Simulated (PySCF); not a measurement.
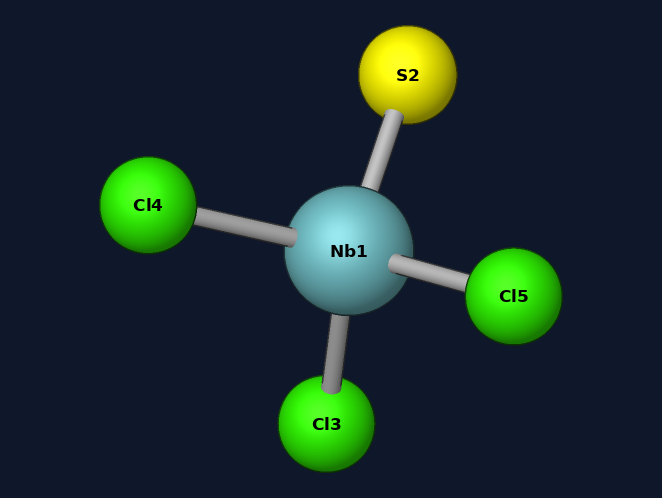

The questions are on atomic polar tensor charges. Charge 0, singlet. The computed structure is the end point of a PBE0/def2-SVP with core potentials optimisation. Level of theory: RKS-based PBE0, Nb def2-SVP with ECP28, S def2-SVP, Cl def2-SVP; scalar-relativistic core potentials; density fitting (PySCF 2.14.0).

Give the atomic polar tensor charges atom by atom.

```
atom  value (e)
 Nb1       1.91
  S2      −0.46
 Cl3      −0.48
 Cl4      −0.48
 Cl5      −0.48
```

The search tried a few shapes and spins; others may lie lower.

Cost: the PySCF run behind this (5 atoms in its input) took 2.4 min on 2 threads (processor not recorded).
